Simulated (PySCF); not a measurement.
**C₆H₈, SMILES `C1=CC=CCC1`: what the electrons do**

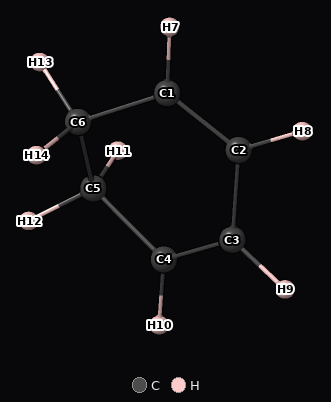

The molecule, with its atoms numbered as below. No frequency check shows the geometry to be a minimum.

Cartesian coordinates (Å):

```
C1      -0.1121    1.4062    0.0642
C2      -1.2506    0.7180    0.1070
C3      -1.2506   -0.7180   -0.1070
C4      -0.1121   -1.4062   -0.0642
C5       1.1866   -0.7227    0.2492
C6       1.1866    0.7227   -0.2492
H7      -0.0935    2.4788    0.1903
H8      -2.1972    1.2044    0.2913
H9      -2.1972   -1.2044   -0.2913
H10     -0.0935   -2.4788   -0.1903
H11      1.3240   -0.7375    1.3380
H12      2.0228   -1.2690   -0.1904
H13      2.0228    1.2690    0.1904
H14      1.3240    0.7375   -1.3380
```

## 1. Bonding charge

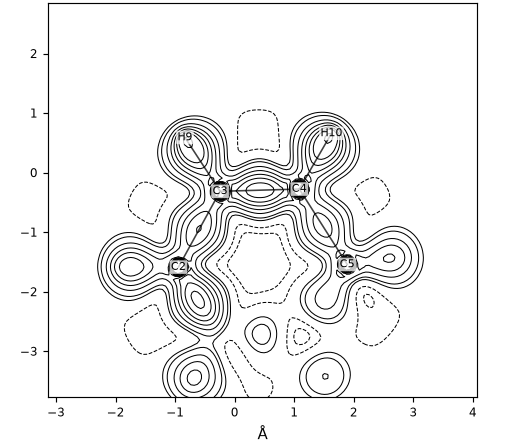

Deformation density (molecule less spherical, spin-averaged free atoms) in the plane of C2, C3, C4, C5, H9 and H10; contours at ±0.05 to ±0.8 e/Å³; solid lines: gain, dashed lines: loss.

PySCF calculation, PBE/def2-SVP, gas phase; geometry: GFN2-xTB.

> Describe the bonding that the map shows.

C4–H10: +0.67 e/Å³ at the bond critical point (bond length 1.08 Å, Mayer order 1.0). C3–C4: +0.67 e/Å³ at the bond critical point (bond length 1.33 Å, Mayer order 1.8). C3–H9: +0.67 e/Å³ at the bond critical point (bond length 1.08 Å, Mayer order 1.0). C2–C3: +0.51 e/Å³ at the bond critical point (bond length 1.45 Å, Mayer order 1.1). C4–C5: +0.46 e/Å³ at the bond critical point (bond length 1.50 Å, Mayer order 1.1). In all, 2.9 electrons gather in the regions of gain relative to the promolecule.

## 2. Local ionisation energy

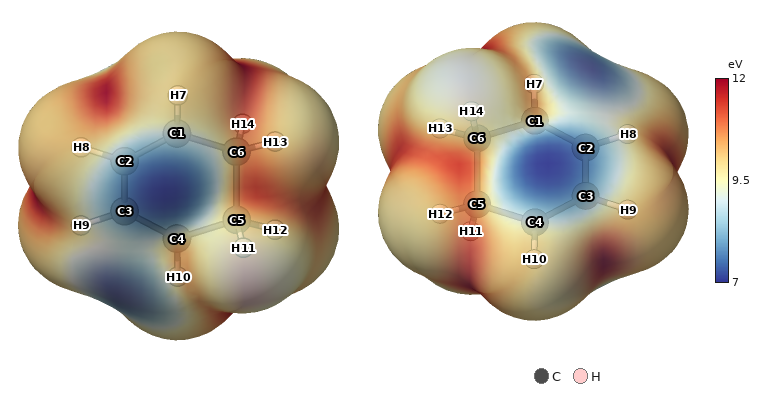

Average local ionisation energy on the surface of electron density 0.001 a.u. (back view left, front view right).

> Locate the minima of the map.

The lowest value is 7.0 eV, over C4, off the plane of its three bonds (2.1 Å), and at like points elsewhere. Further minima include 9.0 eV, 1.4 Å from H14. For comparison, the highest occupied orbital lies at −5.1 eV.

## 3. Removing or adding an electron

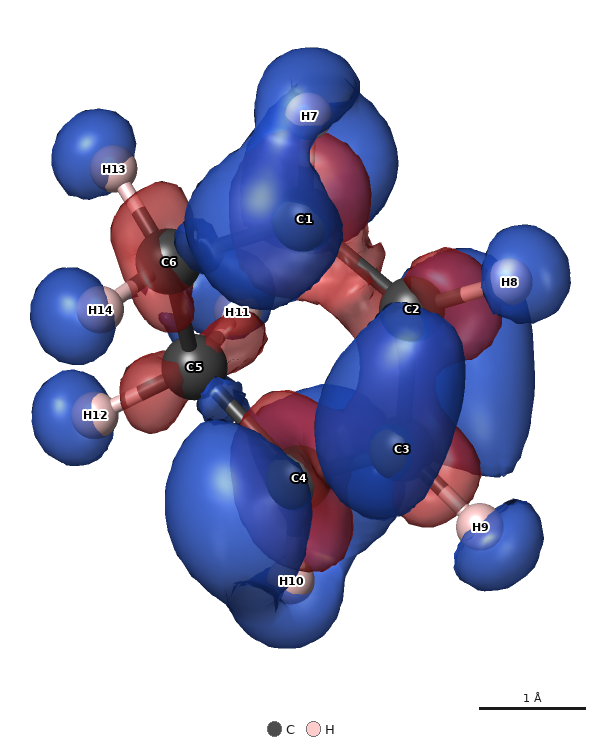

Fukui function f⁺ = ρ(N+1) − ρ(N) at fixed geometry, surfaces at ±0.02 e/Å³ (blue positive, red negative).

Method: PBE0/def2-SVP; geometry: GFN2-xTB; program: PySCF.

> On which atoms does the density change most on addition of an electron?

f⁺ (Hirshfeld-condensed) is largest on C1 and C4 (0.14 each) and C2 and C3 (0.11 each); the vertical electron affinity is −1.39 eV (the stability of the anion's solution wasn't checked; negative, but this basis has no diffuse functions, so it doesn't show that the anion is unbound). Condensed values hint at sites of nucleophilic attack but needn't mark the atom that reacts. Shares this close don't rank the sites. Orbital relaxation makes it negative in places (0.23 e in all).

| atom | f⁺ | charge |
| --- | --- | --- |
| C1 | +0.14 | −0.04 |
| C2 | +0.11 | −0.06 |
| C3 | +0.11 | −0.06 |
| C4 | +0.14 | −0.04 |
| C5 | +0.03 | −0.06 |
| C6 | +0.03 | −0.06 |
| H7 | +0.07 | +0.04 |
| H8 | +0.06 | +0.04 |
| H9 | +0.06 | +0.04 |
| H10 | +0.07 | +0.04 |
| H11 | +0.04 | +0.04 |
| H12 | +0.05 | +0.04 |
| H13 | +0.05 | +0.04 |
| H14 | +0.04 | +0.04 |

## 4. Localised orbitals

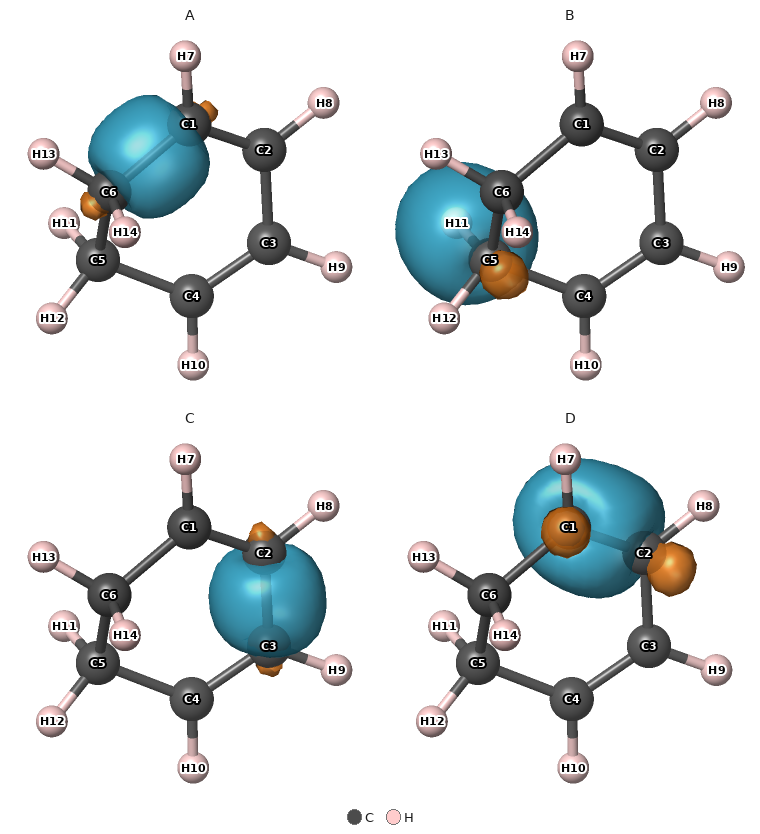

Foster–Boys orbitals, occupied; each surface holds about 80 % of the orbital's density. Energies are diagonal elements of the Fock matrix.

Computed with PySCF, B3LYP/def2-SVP, geometry: GFN2-xTB.

> What does each orbital represent in a Lewis picture?

By panel:
- A: σ bond C1–C6 (C1 50 %, C6 49 %; −14.2 eV)
- B: σ bond C5–H11 (C5 54 %, H11 45 %; −12.9 eV)
- C: σ bond C3–C2 (C3 50 %, C2 50 %; −14.8 eV)
- D: bent (banana) bond C2–C1 (C2 49 %, C1 49 %; −12.1 eV)

> Which has the smallest and which the largest spatial spread?

Smallest: C (0.80 Å); largest: D (0.97 Å).

The PySCF runs shown took 20 s, 4.4 min and 15 s on 1 thread of Intel(R) Xeon(R) Platinum 8375C CPU @ 2.90GHz (Ice Lake) (shared host).
